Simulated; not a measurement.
# What a change does: single-point calculation on C2H2ClNSe

System: C2H2ClNSe, SMILES NC1=C(Cl)[Se]1.
Method of run A: RHF/def2-SVP.

Text and figures count atoms from 1; the logs count them from 0 in places.

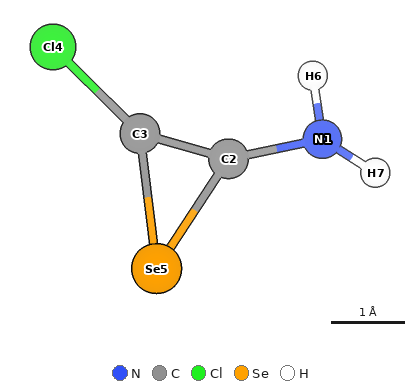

Figure 1. The input geometry (ball-and-stick view, seen at a tilt; atoms are numbered from 1 in the order of the input). Bond lengths as drawn: C–C 1.27 Å, C–Cl 1.69 Å, C–N 1.35 Å, C–Se 1.96 to 1.97 Å and H–N 0.90 to 1.00 Å.

### Input, run A
```yaml
crystal:
  periodic: [false, false, false]
  atoms:
    - { symbol: "N", position_ang: [0.87778, 0.321422, 0.936853] }
    - { symbol: C, position_ang: [0.217956, -0.296713, -0.06729] }
    - { symbol: C, position_ang: [-0.277173, -1.332535, -0.609949] }
    - { symbol: Cl, position_ang: [-0.621712, -2.982113, -0.532835] }
    - { symbol: Se, position_ang: [-0.420052, 0.18787, -1.858453] }
    - { symbol: H, position_ang: [0.808327, -0.391786, 1.636995] }
    - { symbol: H, position_ang: [0.949519, 1.154183, 1.265134] }
basis:
  gaussian: { orbitals: def2-SVP }
hamiltonian:
  xc: hf
output:
  forces: true
```

Command:
```bash
dft run input.yaml --threads 1 --pin off --max-ram 2560MiB --backend cpu --events-out ev --progress --plain --runs-dir out
```

Hardware: 1 thread of Arm Neoverse V2, 112 GiB of memory available, shared host.

### Output (run A)
```
Engine: dft, aarch64-unknown-linux-gnu
Functional definition: HF
  exchange = exact_x
  correlation = 0
1002 factors; integrals over basis functions are off by at most 1.2e-3 eV
mean field evaluation 1: about -81360.2544 eV, gradient 2.6e1 eV
mean field evaluation 2: about -81360.3500 eV, gradient 2.6e1 eV
mean field evaluation 4: about -81362.1581 eV, gradient 4.3e0 eV
mean field evaluation 8: about -81362.2204 eV, gradient 9.9e-4 eV
mean field -81362.22039199 eV, -2990.0064501117 hartree, gradient 2.1e-5 eV, S^2 0.000000; 0 other end points of the search recorded, 0 dependent functions left out
the calculation of the forces begins
reference -81362.22039199 eV, -2990.0064501117 hartree; 36, 36 occupied and 66, 66 virtual orbitals, 1002 factors
Total energy: -81362.22039199 eV, -2990.0064501117 hartree
Atom 0 at     0.877780     0.321422     0.936853 Å, force    -0.604568    -9.686941    -1.576113 eV/Å
Atom 1 at     0.217956    -0.296713    -0.067290 Å, force    -0.023055     2.000479    -0.934647 eV/Å
Atom 2 at    -0.277173    -1.332535    -0.609949 Å, force     0.066489     0.115194     0.105038 eV/Å
Atom 3 at    -0.621712    -2.982113    -0.532835 Å, force     0.005966    -0.032401     0.025422 eV/Å
Atom 4 at    -0.420052     0.187870    -1.858453 Å, force    -0.082514    -0.065643    -0.132715 eV/Å
Atom 5 at     0.808327    -0.391786     1.636995 Å, force     0.826533     0.581724     1.068779 eV/Å
Atom 6 at     0.949519     1.154183     1.265134 Å, force    -0.188850     7.087588     1.444235 eV/Å
Dipole moment:     0.170046     0.185260     0.676819 e Å
```

Run B used a changed input.

### The two runs side by side

| quantity | run A | run B |
| --- | --- | --- |
| outcome | converged | converged |
| total energy (hartree) | −2990.006450 | −2989.950767 |
| largest force (eV/Å) | 9.833 | 7.107 |
| basis functions | 102 | 102 |
| wall time (shared host) | 2.3 s | 2.5 s |

Which change of the input explains these differences?

The change (lines with − go, lines with + come):
```diff
-    - { symbol: H, position_ang: [0.949519, 1.154183, 1.265134] }
+    - { symbol: H, position_ang: [0.986507, 1.583546, 1.434392] }
```

With the same method and basis, run B lies 34.9 kcal/mol higher. The largest force goes from 9.833 to 7.107 eV/Å.

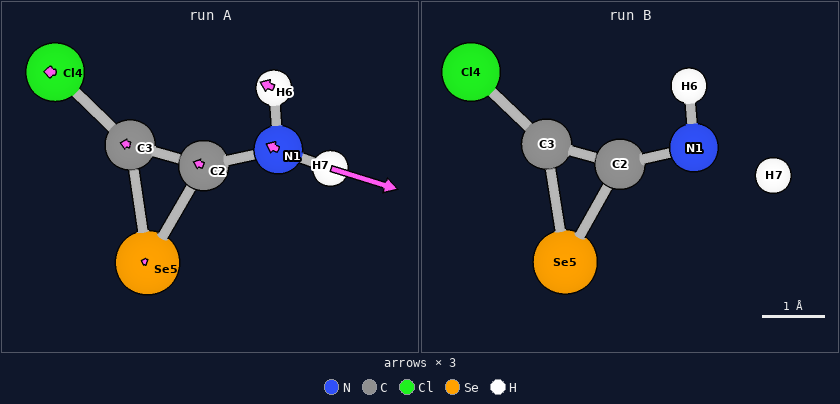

Figure 2. The two input geometries at one scale (ball-and-stick view, seen at a tilt). The pink arrows on the first give the shifts of the atoms after the best rigid fit, magnified 3 times. The atom that moves furthest after the best rigid fit is H7 (0.39 Å). By element the largest moves are H 0.39 Å, N 0.08 Å, Cl 0.07 Å, C 0.06 Å, Se 0.04 Å. Among the contacts that change: N1–H7 0.898 → 1.361 Å.

### Output (run B)
```
Engine: dft, aarch64-unknown-linux-gnu
Functional definition: HF
  exchange = exact_x
  correlation = 0
1008 factors; integrals over basis functions are off by at most 1.0e-3 eV
mean field evaluation 1: about -81358.7158 eV, gradient 2.4e1 eV
mean field evaluation 2: about -81358.8122 eV, gradient 2.4e1 eV
mean field evaluation 4: about -81360.6362 eV, gradient 4.4e0 eV
mean field evaluation 8: about -81360.7050 eV, gradient 1.3e-1 eV
mean field evaluation 16: about -81353.3313 eV, gradient 1.2e1 eV
mean field -81360.70516678 eV, -2989.9507666126 hartree, gradient 1.9e-5 eV, S^2 0.000000; 0 other end points of the search recorded, 0 dependent functions left out
the calculation of the forces begins
reference -81360.70516678 eV, -2989.9507666126 hartree; 36, 36 occupied and 66, 66 virtual orbitals, 1008 factors
Total energy: -81360.70516678 eV, -2989.9507666126 hartree
Atom 0 at     0.877780     0.321422     0.936853 Å, force     0.804722     3.290168     2.635060 eV/Å
Atom 1 at     0.217956    -0.296713    -0.067290 Å, force    -0.151062     2.289568    -0.732676 eV/Å
Atom 2 at    -0.277173    -1.332535    -0.609949 Å, force    -0.018449    -0.017296     0.011903 eV/Å
Atom 3 at    -0.621712    -2.982113    -0.532835 Å, force     0.002325    -0.040601     0.024527 eV/Å
Atom 4 at    -0.420052     0.187870    -1.858453 Å, force    -0.061354    -0.079611    -0.163386 eV/Å
Atom 5 at     0.808327    -0.391786     1.636995 Å, force     0.738363     0.803017     1.350805 eV/Å
Atom 6 at     0.986507     1.583546     1.434392 Å, force    -1.314545    -6.245244    -3.126233 eV/Å
Dipole moment:     0.191857     0.326025     0.756561 e Å
```
